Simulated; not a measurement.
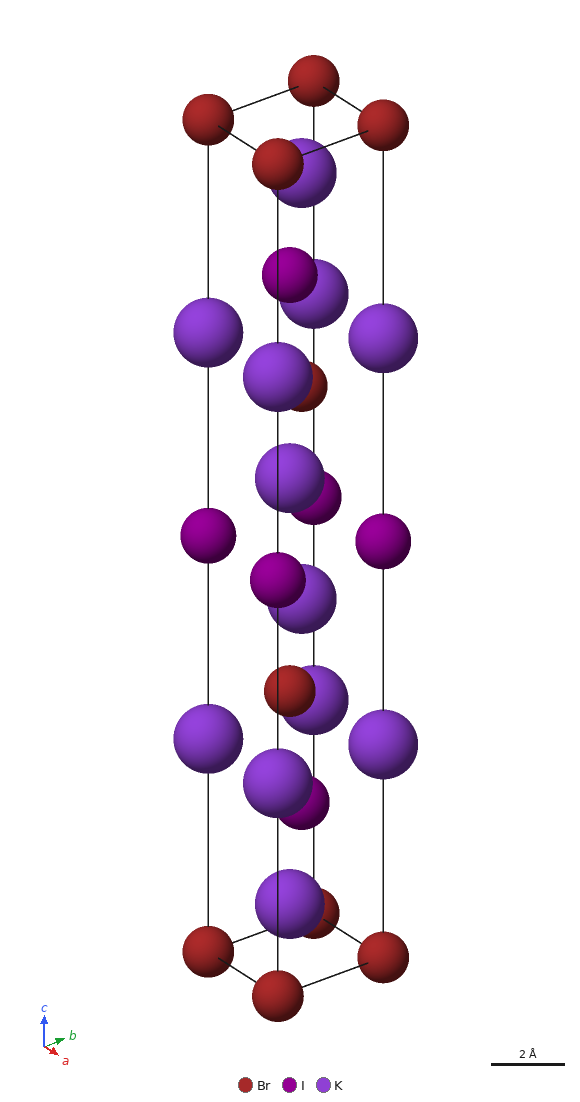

Spheres-only drawing of the structure, looking slightly off an axis. One conventional unit cell is framed, with atoms on its boundary repeated.

K2IBr, space group R-3m (No. 166), a = 4.837 Å, b = 4.837 Å, c = 23.760 Å, α = 90.00°, β = 90.00°, γ = 120.00°. The structure comes from a structure type filled with these elements by a generator (whether the compound takes this form wasn't checked). Earlier steps of the study may have refined or changed the cell and positions. A calculation with the program used it as input.

This one geometry was computed with an electronic-structure code (DFT, plane waves, PAW) at five levels of theory: PBE with spin-orbit coupling, PBE, HSE06, PBE0 and r2SCAN. It was relaxed beforehand with r2SCAN.

### How does the band gap change with the level of theory?

PBE with spin-orbit coupling: a gap of 3.52 eV, direct; PBE: a gap of 3.84 eV, direct; r2SCAN: a gap of 4.44 eV, direct; HSE06: a gap of 4.85 eV, direct; PBE0: a gap of 5.54 eV, direct.

### Collect the results in a table.

| level | cutoff (eV) | k-mesh of the run's cell | gap (eV) | pressure (GPa) |
| --- | --- | --- | --- | --- |
| PBE with spin-orbit coupling | 420 | 6×6×6 | 3.52 | 0.6 |
| PBE | 420 | 6×6×6 | 3.84 | 0.6 |
| HSE06 | 420 | 4×4×4 | 4.85 | 0.3 |
| PBE0 | 420 | 4×4×4 | 5.54 | 0.3 |
| r2SCAN | 500 | 6×6×6 | 4.44 | 0.0 |

Gaps are taken on the k-mesh, the band path or extra points of each run.

Cost: 5 timed runs behind this (inputs of 4 atoms) took 29 s to 10 min of wall time each (median 92 s), on 2 threads (processor not recorded). Of these: PBE band structure, 29 s; r2SCAN single point, 34 s; PBE0 single point, 7.4 min; HSE06 single point, 10 min. Launch command: `dft run input.yaml --threads 2 --pin off --max-ram 2211MiB --backend cpu --events-out ev --progress --plain --runs-dir out`. This isn't a like-for-like benchmark. The program was a development build.
